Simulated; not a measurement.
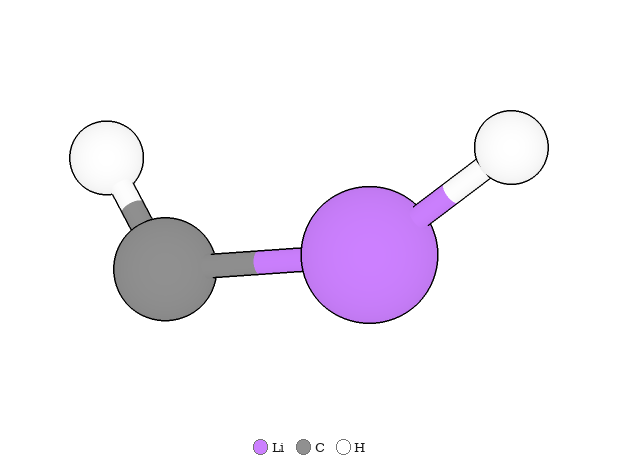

The structure as it stands in the input.

Input file:

```yaml
crystal:
  periodic: [false, false, false]
  atoms:
    - {symbol: Li, position_ang: [-1.449547, 0.831039, -0.517186]}
    - {symbol: C, position_ang: [0.203250, -0.081858, -0.119654]}
    - {symbol: H, position_ang: [-2.336379, 2.150704, -0.527787]}
    - {symbol: H, position_ang: [1.016553, 0.398302, 0.457916]}
basis:
  gaussian: {orbitals: def2-SVPD}
total_charge: -1
hamiltonian: {xc: pbe, dispersion: d4}
relax: {f_tol: 0.03, max_steps: 250}
```

Command:

```sh
dft run in.yaml --threads 2 --pin off --events-out ev --progress --plain --max-ram 4352MiB
```

What the program printed (its end):

```
mean field -1265.85709124 eV, -46.5193900744 hartree, gradient 5.6e-6 eV, S^2 0.000000; 5 other end points of the search recorded, 0 dependent functions left out
the calculation of the forces begins
reference -1265.85713755 eV, -46.5193917761 hartree; 6, 6 occupied and 42, 42 virtual orbitals, 446 factors
Total energy: -1265.90399116 eV, -46.5211136148 hartree
Atom 0 at    -1.346142     1.201224    -0.366616 Å, force     0.012413     0.002153    -0.000601 eV/Å
Atom 1 at     0.287567     0.005860    -0.077389 Å, force     0.001981    -0.000450     0.003187 eV/Å
Atom 2 at    -2.782454     2.097096    -0.739911 Å, force     0.000208    -0.005089     0.002527 eV/Å
Atom 3 at     1.274906    -0.005993     0.477205 Å, force    -0.014602     0.003385    -0.005113 eV/Å
Dipole moment:     1.096122    -0.601919     0.324707 e Å
```

Cost: the run behind this (4 atoms in its input) needed 3.4 s of wall time on 2 threads of Arm Neoverse V2. The host was shared with other jobs. The program was a development build.
